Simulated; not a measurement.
# C2H6BN: atomisation energy, by script

How much energy holds C2H6BN together? Aim: an atomisation energy, for C2H6BN, run from a script. SMILES: C=NBC.

Computed with an electronic-structure code through its Python package. Level of theory: CAM-B3LYP/aug-cc-pVDZ.

**1. The structure**

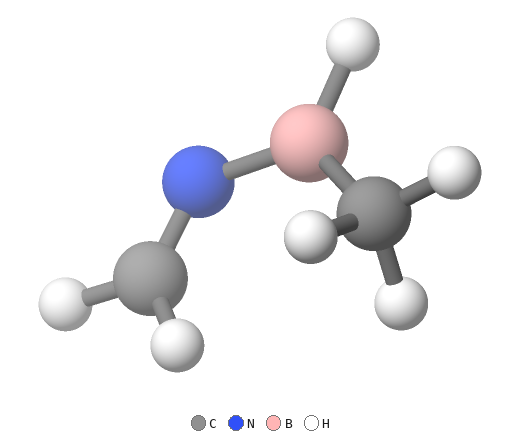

The starting structure, viewed from a chosen angle; carbon grey, nitrogen blue, boron pink, hydrogen white.

No structure file is read: the coordinates are typed or built in the script.

**2. Script**

The input, tae_c2h6bn.py:

```python
from collections import Counter

import dft as az

BASIS = "aug-cc-pVDZ"
FUNCTIONAL = "cam_b3lyp"


def total_energy(molecule, charge=0, unpaired=0):
    calc = (
        molecule.calculation()
        .basis(gaussian=BASIS)
        .functional(FUNCTIONAL)
    )
    if charge:
        calc = calc.charge(charge)
    if unpaired:
        calc = calc.spin("collinear", total=unpaired)
    report = calc.run(threads=1, backend="cpu").report
    if report["published_state_doubts"]:
        print("  doubts:", report["published_state_doubts"])
    return report["free_energy_ev"]

system = (
    az.Crystal.molecule()
    .atom("C", [-1.0796, 0.8122, -1.1221])
    .atom("N", [-0.0073, 0.2948, -1.4112])
    .atom("B", [0.8325, -0.4027, -0.3986])
    .atom("C", [0.528, -0.5008, 1.1468])
    .atom("H", [-1.6901, 1.3326, -1.9419])
    .atom("H", [-1.5363, 0.8788, -0.1286])
    .atom("H", [1.9106, -0.8869, -0.7316])
    .atom("H", [-0.4704, -1.0382, 1.2359])
    .atom("H", [0.355, 0.5225, 1.6242])
    .atom("H", [1.2407, -1.0635, 1.73])
)

unpaired = {"C": 2, "N": 3, "B": 1, "H": 1}
counts = Counter(site.symbol for site in system.cartesian_sites)
atom_energy = {s: total_energy(az.Crystal.molecule().atom(s, (0, 0, 0)), 0, unpaired[s]) for s in counts}
whole = total_energy(system, 0, 0)
for s, e in atom_energy.items():
    print(f"{s:2s} x{counts[s]}  {e:14.5f} eV")
print(f"C2H6BN: {whole:.5f} eV")
split = sum(counts[s] * e for s, e in atom_energy.items()) - whole
print(f"atomisation energy (no zero-point term): {split:.3f} eV, {split / sum(counts.values()):.3f} eV an atom")
```

**3. What the engine is handed**

The package turns the script's settings into the engine's input (first run):

```yaml
crystal:
  periodic: [false, false, false]
  atoms:
    - { symbol: C, position_ang: [0.0, 0.0, 0.0] }
basis:
  gaussian:
    orbitals: aug-cc-pVDZ
hamiltonian:
  xc: cam_b3lyp
magnetization:
  spin_polarized: true
  initial_magnetization: 2.0
```

**4. The run**

Started as:

```sh
$ python tae_c2h6bn.py
```

Standard output:

```text
C  x2     -1029.45098 eV
N  x1     -1484.98944 eV
B  x1      -670.44106 eV
H  x6       -13.55985 eV
C2H6BN: -4335.16873 eV
atomisation energy (no zero-point term): 39.477 eV, 3.948 eV an atom
```

It took 12 s on 1 thread of Arm Neoverse N1, shared host; peak memory 0.35 GiB.

**5. What changed from run to run**

The engine's inputs for some of the other runs:

Run 2, against run 1:

```diff
@@ -4 +4 @@
-    - { symbol: C, position_ang: [0.0, 0.0, 0.0] }
+    - { symbol: "N", position_ang: [0.0, 0.0, 0.0] }
@@ -12 +12 @@
-  initial_magnetization: 2.0
+  initial_magnetization: 3.0
```

Run 4, against run 1:

```diff
@@ -4 +4 @@
-    - { symbol: C, position_ang: [0.0, 0.0, 0.0] }
+    - { symbol: H, position_ang: [0.0, 0.0, 0.0] }
@@ -12 +12 @@
-  initial_magnetization: 2.0
+  initial_magnetization: 1.0
```

Run 5, against run 1:

```diff
@@ -4 +4,10 @@
-    - { symbol: C, position_ang: [0.0, 0.0, 0.0] }
+    - { symbol: C, position_ang: [-1.0796, 0.8122, -1.1221] }
+    - { symbol: "N", position_ang: [-0.0073, 0.2948, -1.4112] }
+    - { symbol: B, position_ang: [0.8325, -0.4027, -0.3986] }
+    - { symbol: C, position_ang: [0.528, -0.5008, 1.1468] }
+    - { symbol: H, position_ang: [-1.6901, 1.3326, -1.9419] }
+    - { symbol: H, position_ang: [-1.5363, 0.8788, -0.1286] }
+    - { symbol: H, position_ang: [1.9106, -0.8869, -0.7316] }
+    - { symbol: H, position_ang: [-0.4704, -1.0382, 1.2359] }
+    - { symbol: H, position_ang: [0.355, 0.5225, 1.6242] }
+    - { symbol: H, position_ang: [1.2407, -1.0635, 1.73] }
@@ -10,3 +18,0 @@
-magnetization:
-  spin_polarized: true
-  initial_magnetization: 2.0
```

**6. Run by run**

The 5 runs, in the order started:

```
run  system  unpaired or total moment  energy (eV)  <S²>  SCF cycles  CPU time (s)
  1       C                         2   -1029.4510  2.00          13          0.36
  2       N                         3   -1484.9894  3.75          13          0.34
  3       B                         1    -670.4411  0.75          13          0.38
  4       H                         1     -13.5598  0.75          10          0.17
  5  C2H6BN                   not set   -4335.1687  0.00          18            10
```

Totals carry meaning only in balanced differences at one level of theory.

**7. Summary of results**

```
                         quantity      value
atomisation energy, no zero point  39.477 eV
                    runs compared          5
```

What this shows: Zero-point motion and spin-orbit terms of the atoms are left out, and both would lower it. 39.477 eV from the electronic energies, without the zero-point term. The geometry is a force-field or estimated start, not a minimum of this method, and the basis set is short of its limit. All parts are taken at fixed geometry, without zero-point energy.
